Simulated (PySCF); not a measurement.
**NMR shielding calculation, with input and output: C5H8F3S (charge +1)**

- system: C5H8F3S, charge +1, SMILES C[C+](C)CSC(F)(F)F
- method: GIAO OPBE/pcSseg-1 NMR shielding, non-relativistic, IEF-PCM tetrahydrofuran (PySCF 2.14.0)

The geometry comes from this level: GFN2-xTB. It belongs to a series of runs on one base structure; here: solvent tetrahydrofuran; OPBE/pcSseg-1. Figures and captions count atoms from 1; the log counts them from 0 in places.

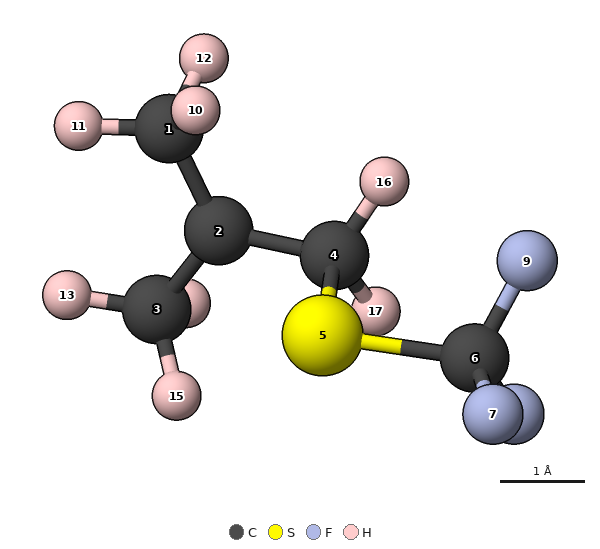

*The structure as given in the input (ball-and-stick view, seen at a tilt; atoms are numbered from 1 in the order of the input).*

### Input file
```
{"job": {"kind": "nmr", "xc": "OPBE", "basis": "pcSseg-1", "solvent": "tetrahydrofuran", "pop": false}, "charge": 1, "multiplicity": 1}
C     -1.927846     0.932829     0.303576
C     -1.049471    -0.150119    -0.067596
C     -1.496967    -1.521652    -0.098244
C      0.340556     0.151958    -0.399812
S      1.232637     0.032962     1.259371
C      2.908626     0.410351     0.571966
F      3.783170     0.401040     1.546998
F      3.240177    -0.492828    -0.342079
F      2.900732     1.599059    -0.017800
H     -1.413970     1.669760     0.928322
H     -2.857757     0.607899     0.763342
H     -2.177730     1.505419    -0.601123
H     -2.450386    -1.681939     0.399360
H     -1.608905    -1.826842    -1.148831
H     -0.731484    -2.206364     0.278805
H      0.495268     1.171282    -0.757048
H      0.806352    -0.590785    -1.049282
```

The first line tells a small driver script what to run in PySCF; the rest is the geometry in Å.

Launch command:
```bash
OMP_NUM_THREADS=1 python <driver script> task.json out
```

### What the program printed
```
coarse grid: 15272 points
cycle   1  E = -892.2738604143  dE =  1.293e+00  |g| = 9.608e-01  |ddm| = 3.691e+00
cycle   2  E = -891.8902657795  dE =  3.836e-01  |g| = 1.806e+00  |ddm| = 1.399e+00
cycle   3  E = -892.4357456264  dE = -5.455e-01  |g| = 9.544e-02  |ddm| = 9.303e-01
cycle   4  E = -892.4375435851  dE = -1.798e-03  |g| = 4.856e-02  |ddm| = 1.170e-01
cycle   5  E = -892.4380651383  dE = -5.216e-04  |g| = 1.111e-02  |ddm| = 3.983e-02
cycle   6  E = -892.4380955126  dE = -3.037e-05  |g| = 3.697e-03  |ddm| = 1.447e-02
cycle   7  E = -892.4380978871  dE = -2.375e-06  |g| = 1.351e-03  |ddm| = 3.342e-03
final grid: 145576 points
cycle   8  E = -892.5075060767  dE = -1.799e-04  |g| = 2.965e-02  |ddm| = 6.588e-02
cycle   9  E = -892.5072548794  dE =  2.512e-04  |g| = 4.672e-02  |ddm| = 5.878e-02
cycle  10  E = -892.5076595703  dE = -4.047e-04  |g| = 3.450e-03  |ddm| = 3.794e-02
cycle  11  E = -892.5076619770  dE = -2.407e-06  |g| = 1.109e-03  |ddm| = 3.409e-03
cycle  12  E = -892.5076622646  dE = -2.876e-07  |g| = 2.883e-04  |ddm| = 1.295e-03
cycle  13  E = -892.5076622864  dE = -2.178e-08  |g| = 6.234e-05  |ddm| = 3.552e-04
cycle  14  E = -892.5076622872  dE = -7.612e-10  |g| = 2.857e-05  |ddm| = 7.684e-05
```

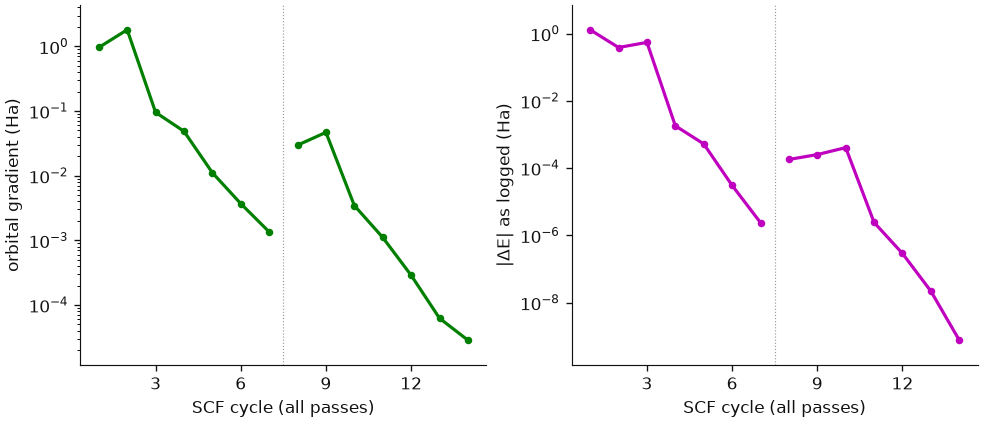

*Convergence of the self-consistent field: orbital gradient and size of the energy change against the SCF cycle. The dotted line marks the change from a coarse to the final integration grid.*

The first 7 cycles use a coarse grid, the final grid takes over at cycle 8, and the field converges after 14 cycles in all.

```
converged SCF energy = -892.5076622872

GIAO shielding tensors (ppm)
atom      isotropic    diamagn.    paramagn.     s11        s22        s33       span
  0 C      131.002     250.193    -119.191     89.058    149.377    154.570     65.512
  1 C     -132.171     262.949    -395.120   -304.399   -248.809    156.695    461.094
  2 C      131.105     250.241    -119.136     89.265    149.425    154.624     65.359
  3 C      129.068     257.003    -127.935     91.378    135.462    160.365     68.987
  4 S       33.681    1058.246   -1024.566   -519.578    279.655    340.965    860.543
  5 C       48.757     252.291    -203.534     41.464     49.625     55.182     13.718
  6 F      225.640     466.308    -240.668    189.033    204.651    283.236     94.203
  7 F      210.906     474.920    -264.014    138.448    190.241    304.030    165.582
  8 F      210.397     474.829    -264.433    138.718    189.374    303.098    164.379
  9 H       26.675      28.817      -2.142     22.753     27.936     29.336      6.583
 10 H       26.955      27.818      -0.864     23.975     26.866     30.024      6.049
 11 H       27.166      26.333       0.833     23.095     25.946     32.456      9.361
 12 H       26.924      27.838      -0.914     23.969     26.848     29.955      5.987
 13 H       27.166      26.357       0.809     23.098     25.901     32.499      9.401
 14 H       26.641      28.916      -2.275     22.704     27.914     29.305      6.600
 15 H       26.341      33.116      -6.775     22.441     26.285     30.297      7.856
 16 H       26.372      33.165      -6.792     22.457     26.434     30.226      7.770
```

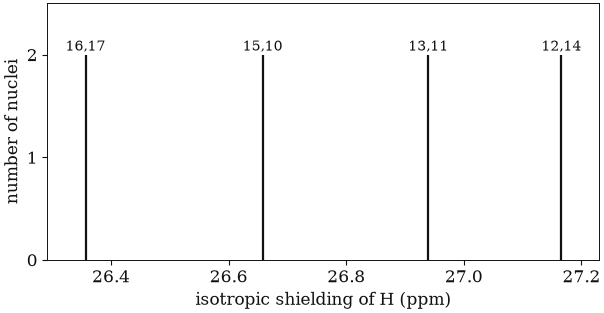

*Isotropic shieldings of the hydrogen nuclei in this fixed geometry, labelled by atom number; shielding grows to the right, so chemical shift grows to the left.*

The least shielded is H16 (26.3 ppm), the most shielded H14 (27.2 ppm).

### Summary

| quantity | value |
| --- | --- |
| outcome | converged |
| total energy | −892.507662 hartree |
| HOMO | −7.26 eV |
| LUMO | −5.86 eV |
| isotropic shielding, C | −132.2 to 131.1 ppm |
| isotropic shielding, S | 33.7 ppm |
| isotropic shielding, F | 210.4 to 225.6 ppm |
| isotropic shielding, H | 26.3 to 27.2 ppm |
| hardware | 1 CPU thread, shared host |
| wall time | 18 s |
| peak memory | 0.85 GiB |

### Notes

Settings chosen away from the usual ones: solvent tetrahydrofuran; OPBE/pcSseg-1.

Hardware: one thread of Arm Neoverse V2. The machine was shared with other jobs.
